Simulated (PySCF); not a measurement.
## OH: single-point calculation

System: OH, multiplicity 2.
Method: UKS-based PBE0, O def2-SVP, H def2-SVP; non-relativistic Hamiltonian; density fitting (PySCF 2.14.0).

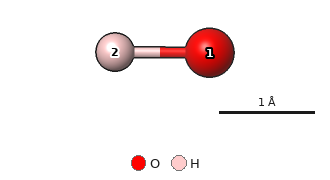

Fig. 1: The structure (ball-and-stick view, seen on its broad side; atoms are numbered from 1 in the order of the input).

**The input**
```python
from pyscf import gto, scf, dft
mol = gto.M(atom='''
O      0.000000     0.000000     0.000000
H      0.000000     0.000000     0.997000''',
    basis={'O': 'def2-SVP', 'H': 'def2-SVP'},
    charge=0, spin=1)
mf = dft.UKS(mol, xc='PBE0')
mf.grids.atom_grid = (50, 194)
aux = {'O': 'def2-universal-JKFIT', 'H': 'def2-universal-JKFIT'}
mf = mf.density_fit(auxbasis=aux)
mf.conv_tol = 1e-08
mf.diis_space = 10
mf.max_cycle = 60
mf.init_guess = 'minao'
mf.verbose = 4
mf.kernel()
```

The script is an equivalent of the set-up of the self-consistent field. The run itself was carried out by a driver, which started from the orbitals of the step before it where there was one and computed the further properties.

Hardware: 2 threads of Arm Neoverse V2, 24 GiB of memory available, shared host.

Command:
```bash
OMP_NUM_THREADS=2 python axn.py task.json out
```

**What the program printed**
```
init E= -75.433157889521
  alpha nocc = 5  HOMO = -0.39053965234428  LUMO = 0.0412742134471342
cycle= 1 E= -75.5647564520989  delta_E= -0.132  |g|= 0.229  |ddm|= 0.877
  alpha nocc = 5  HOMO = -0.272195318947454  LUMO = 0.075850795871371
  beta  nocc = 4  HOMO = -0.246385468108613  LUMO = -0.0695591618967679
  HOMO = -0.246385468109  LUMO = -0.0695591618968  gap/eV = 4.81169
cycle= 2 E= -75.5678856581225  delta_E= -0.00313  |g|= 0.221  |ddm|= 0.345
  alpha nocc = 5  HOMO = -0.34629724677735  LUMO = 0.0685952044585507
  beta  nocc = 4  HOMO = -0.319892551297017  LUMO = -0.137377881214431
  HOMO = -0.319892551297  LUMO = -0.137377881214  gap/eV = 4.96648
cycle= 3 E= -75.5871976315382  delta_E= -0.0193  |g|= 0.0163  |ddm|= 0.173
  alpha nocc = 5  HOMO = -0.339942823162261  LUMO = 0.0733197106292347
  beta  nocc = 4  HOMO = -0.313004589172201  LUMO = -0.127995918288089
  HOMO = -0.313004589172  LUMO = -0.127995918288  gap/eV = 5.03434
cycle= 4 E= -75.5873183662312  delta_E= -0.000121  |g|= 0.00365  |ddm|= 0.0133
  alpha nocc = 5  HOMO = -0.340911528076395  LUMO = 0.0725507519047501
  beta  nocc = 4  HOMO = -0.313490604504674  LUMO = -0.128013127028379
  HOMO = -0.313490604505  LUMO = -0.128013127028  gap/eV = 5.04710
cycle= 5 E= -75.5873269421891  delta_E= -8.58e-06  |g|= 0.000788  |ddm|= 0.00371
  alpha nocc = 5  HOMO = -0.34102696878845  LUMO = 0.07247985751422
  beta  nocc = 4  HOMO = -0.313306744585442  LUMO = -0.127930046358844
  HOMO = -0.313306744585  LUMO = -0.127930046359  gap/eV = 5.04436
cycle= 6 E= -75.587327911798  delta_E= -9.7e-07  |g|= 0.000155  |ddm|= 0.00167
  alpha nocc = 5  HOMO = -0.341042182906863  LUMO = 0.0724735180914799
  beta  nocc = 4  HOMO = -0.313284074370845  LUMO = -0.127919749668224
  HOMO = -0.313284074371  LUMO = -0.127919749668  gap/eV = 5.04402
cycle= 7 E= -75.5873279590752  delta_E= -4.73e-08  |g|= 2.33e-05  |ddm|= 0.000429
  alpha nocc = 5  HOMO = -0.341042399738371  LUMO = 0.0724659219066677
  beta  nocc = 4  HOMO = -0.313289303468137  LUMO = -0.127922062049228
  HOMO = -0.313289303468  LUMO = -0.127922062049  gap/eV = 5.04410
cycle= 8 E= -75.5873279604424  delta_E= -1.37e-09  |g|= 7.71e-06  |ddm|= 7.48e-05
  alpha nocc = 5  HOMO = -0.341041624764148  LUMO = 0.0724661383328757
  beta  nocc = 4  HOMO = -0.313289751756565  LUMO = -0.12792188530469
  HOMO = -0.313289751757  LUMO = -0.127921885305  gap/eV = 5.04412
Extra cycle  E= -75.5873279608194  delta_E= -3.77e-10  |g|= 7.41e-06  |ddm|= 2.92e-05
converged SCF energy = -75.5873279608194  <S^2> = 0.75208701  2S+1 = 2.0020859
```

**Key numbers**

```tsv
quantity	value
outcome	converged
SCF energy	−75.587328 hartree
peak memory	0.2 GiB
```

Cost: the PySCF run behind this (2 atoms in its input) took 0.4 s of wall time on 2 threads of Arm Neoverse V2. The machine was shared with other jobs.
